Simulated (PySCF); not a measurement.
**NMR shielding calculation, with input and output: C7H14**

The run: NMR shielding calculation of C7H14 (2-ethyl-1-pentene), SMILES C=C(CC)CCC. Method and program: GIAO PBE0/pcSseg-1 NMR shielding, non-relativistic, gas phase (PySCF 2.14.0).

The geometry comes from this level: GFN2-xTB. Figures and captions count atoms from 1; the log counts them from 0 in places.

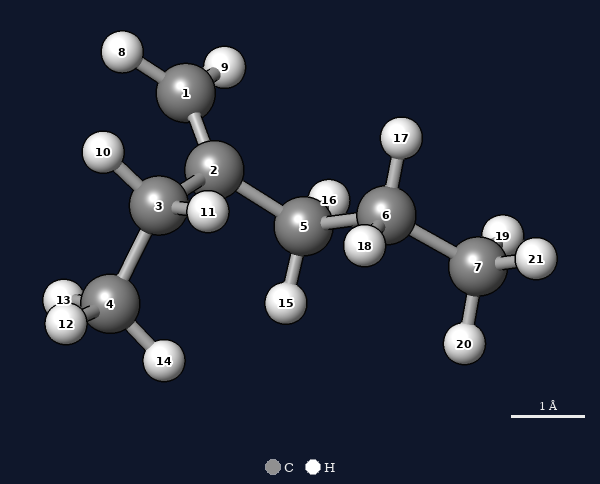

**Figure 1.** The structure as given in the input (ball-and-stick view, seen at a tilt; atoms are numbered from 1 in the order of the input). Bond lengths as drawn: C–C 1.32 to 1.53 Å and C–H 1.08 to 1.09 Å.

Input file
```
{"job": {"kind": "nmr", "xc": "PBE0", "basis": "pcSseg-1"}, "charge": 0, "multiplicity": 1}
C     -0.641172     2.259139    -0.293230
C     -0.557586     0.949419    -0.119729
C     -1.519985     0.215428     0.774339
C     -2.444870    -0.718726    -0.007064
C      0.503297     0.134794    -0.806852
C      1.547218    -0.417237     0.170186
C      2.663387    -1.147268    -0.566728
H     -1.391541     2.854005     0.200585
H      0.037375     2.794738    -0.936254
H     -2.127378     0.943131     1.315860
H     -0.963786    -0.368375     1.511291
H     -3.179107    -1.163098     0.661100
H     -2.972267    -0.166017    -0.781351
H     -1.884925    -1.523322    -0.477099
H      0.042473    -0.700613    -1.338933
H      1.011919     0.759468    -1.544220
H      1.967200     0.409507     0.747834
H      1.071961    -1.106181     0.871105
H      3.174382    -0.473256    -1.251260
H      2.260627    -1.978339    -1.142772
H      3.393857    -1.540256     0.137100
```

The first line tells a small driver script what to run in PySCF; the rest is the geometry in Å.

Machine: 1 CPU thread, shared host.

Command:
```bash
OMP_NUM_THREADS=1 python <driver script> task.json out
```

Log
```
coarse grid: 16288 points
cycle   1  E = -274.6742713653  dE =  5.403e-01  |g| = 4.616e-01  |ddm| = 3.851e+00
cycle   2  E = -274.6714853160  dE =  2.786e-03  |g| = 4.853e-01  |ddm| = 8.646e-01
cycle   3  E = -274.7342458735  dE = -6.276e-02  |g| = 2.759e-02  |ddm| = 4.485e-01
cycle   4  E = -274.7342868120  dE = -4.094e-05  |g| = 2.348e-02  |ddm| = 4.669e-02
cycle   5  E = -274.7344178563  dE = -1.310e-04  |g| = 6.439e-03  |ddm| = 2.474e-02
cycle   6  E = -274.7344275809  dE = -9.725e-06  |g| = 1.688e-03  |ddm| = 6.236e-03
final grid: 153664 points
cycle   7  E = -274.7788101326  dE = -4.979e-05  |g| = 9.835e-03  |ddm| = 3.429e-02
cycle   8  E = -274.7788045643  dE =  5.568e-06  |g| = 1.093e-02  |ddm| = 1.700e-02
cycle   9  E = -274.7788353088  dE = -3.074e-05  |g| = 7.463e-04  |ddm| = 9.096e-03
cycle  10  E = -274.7788354259  dE = -1.171e-07  |g| = 3.237e-04  |ddm| = 9.749e-04
cycle  11  E = -274.7788354507  dE = -2.475e-08  |g| = 9.395e-05  |ddm| = 2.919e-04
cycle  12  E = -274.7788354527  dE = -2.078e-09  |g| = 2.042e-05  |ddm| = 1.046e-04
cycle  13  E = -274.7788354528  dE = -1.050e-10  |g| = 1.752e-06  |ddm| = 2.364e-05
```

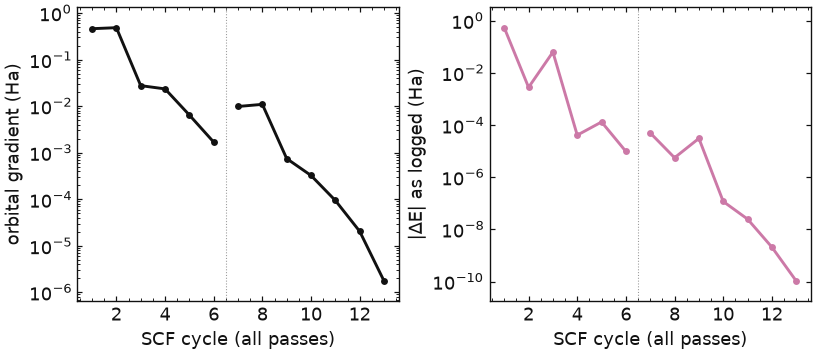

**Figure 2.** Convergence of the self-consistent field: orbital gradient and size of the energy change against the SCF cycle. The dotted line marks the change from a coarse to the final integration grid. The first 6 cycles use a coarse grid, the final grid takes over at cycle 7, and the field converges after 13 cycles in all.

```
converged SCF energy = -274.7788354528

GIAO shielding tensors (ppm)
atom      isotropic    diamagn.    paramagn.     s11        s22        s33       span
  0 C       71.167     252.515    -181.349    -27.313    102.337    138.476    165.789
  1 C       24.555     261.810    -237.255   -100.899     16.204    158.359    259.258
  2 C      154.214     246.364     -92.150    140.205    150.924    171.514     31.309
  3 C      170.829     247.434     -76.605    156.805    169.293    186.390     29.585
  4 C      145.371     249.354    -103.983    122.392    144.545    169.176     46.784
  5 C      159.321     249.043     -89.722    145.282    162.437    170.245     24.963
  6 C      169.386     245.264     -75.878    158.437    162.309    187.412     28.975
  7 H       26.715      31.811      -5.096     23.793     25.200     31.151      7.359
  8 H       26.725      32.511      -5.786     23.790     25.119     31.266      7.476
  9 H       29.657      32.082      -2.425     25.144     29.094     34.732      9.588
 10 H       29.386      32.201      -2.815     25.455     29.454     33.249      7.794
 11 H       30.555      28.492       2.063     26.340     27.546     37.779     11.439
 12 H       30.976      29.696       1.279     27.242     28.877     36.807      9.566
 13 H       30.409      31.311      -0.903     25.456     30.729     35.042      9.586
 14 H       29.422      33.688      -4.266     25.493     30.351     32.423      6.930
 15 H       29.848      34.505      -4.657     25.463     30.304     33.778      8.315
 16 H       30.607      32.601      -1.994     25.969     30.572     35.278      9.309
 17 H       30.035      33.245      -3.209     24.505     31.291     34.310      9.806
 18 H       30.728      28.951       1.777     26.444     28.972     36.767     10.324
 19 H       30.786      29.285       1.500     26.568     29.228     36.561      9.993
 20 H       30.401      27.578       2.823     25.785     27.563     37.855     12.071
```

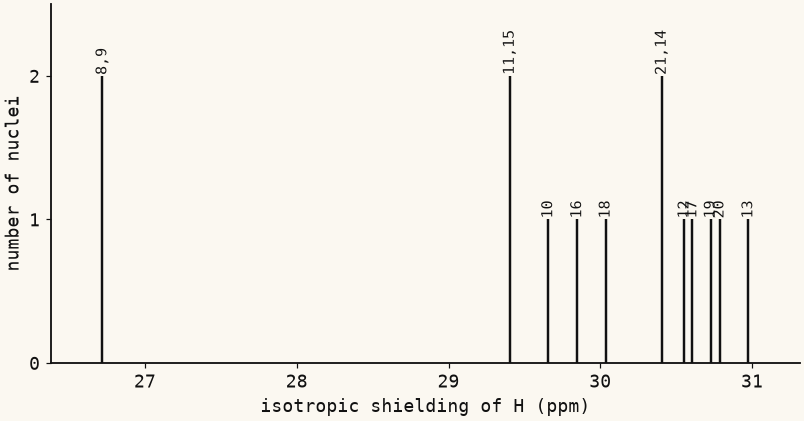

**Figure 3.** Isotropic shieldings of the hydrogen nuclei in this fixed geometry, labelled by atom number; shielding grows to the right, so chemical shift grows to the left. The least shielded is H8 (26.7 ppm), the most shielded H13 (31.0 ppm).

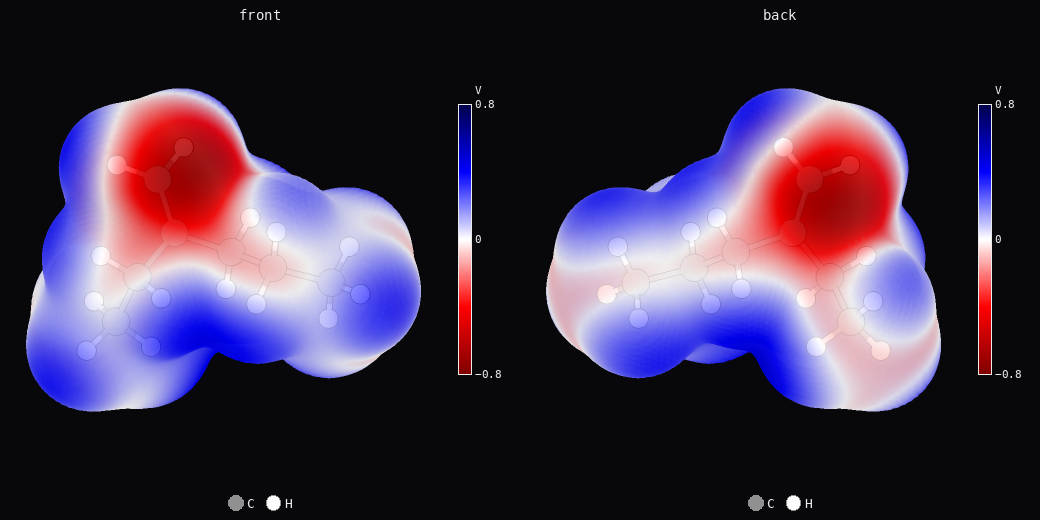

**Figure 4.** The electrostatic potential painted on the density surface at 0.001 e/bohr³, seen face on and from behind; red is negative and blue positive.

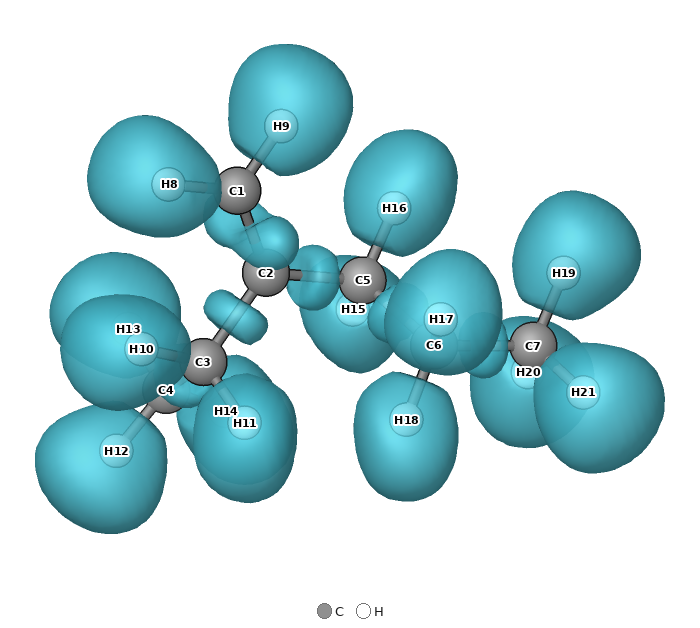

**Figure 5.** Isosurface of the ELF at 0.8 (cyan), seen at a tilt. Only the valence region is drawn (cores and ρ < 0.01 e/Å³ removed). The ELF exceeds this value in six regions between bonded C–C atoms (shared pairs) and 14 regions around hydrogen nuclei. Profiles from the grid: C–C (1.32 Å): the ELF peaks at about 0.95 between the atoms (a multiple bond by its length, whose ELF region spreads away from the axis). C–H (1.08 Å): the ELF climbs to about 1 towards the hydrogen, as it does in any bond to H; a covalent bond by its length.

Summary

```json
{"quantity": "outcome", "value": "converged"}
{"quantity": "total energy", "value": "−274.778835 hartree"}
{"quantity": "HOMO", "value": "−7.03 eV"}
{"quantity": "LUMO", "value": "0.64 eV"}
{"quantity": "dipole moment", "value": "0.55 D"}
{"quantity": "isotropic shielding, C", "value": "24.6 to 170.8 ppm"}
{"quantity": "isotropic shielding, H", "value": "26.7 to 31.0 ppm"}
{"quantity": "wall time", "value": "35 s"}
{"quantity": "peak memory", "value": "0.85 GiB"}
```

Hardware used: one thread of Arm Neoverse V1. The machine was shared with other jobs.
